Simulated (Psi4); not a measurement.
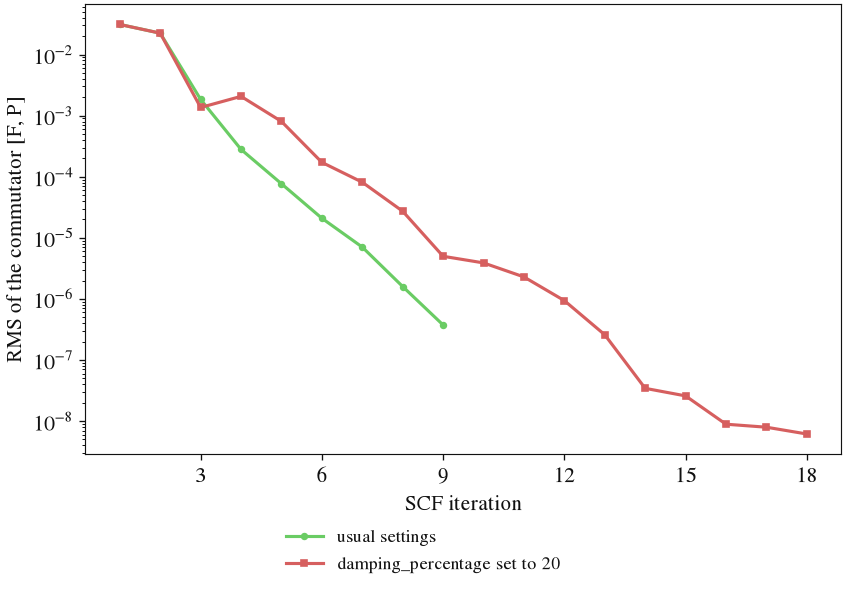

Two SCF runs that differ in one setting.
System: ClFGe.
Method: Psi4, RHF HF, def2-SVP.

**How did each SCF end?**

“usual settings” converged in 9 iterations. “damping_percentage set to 20” converged in 18 iterations. Damping keeps part of the old density at each step, which slows an SCF that didn't need it. Both end at the same energy within 1 meV.

Cost: of two timed runs behind this (inputs of 3 atoms), the shorter took 2.1 s of wall time and the longer 3 s, on one thread of AMD EPYC 9R45 (Zen 5). The hosts were shared with other jobs.
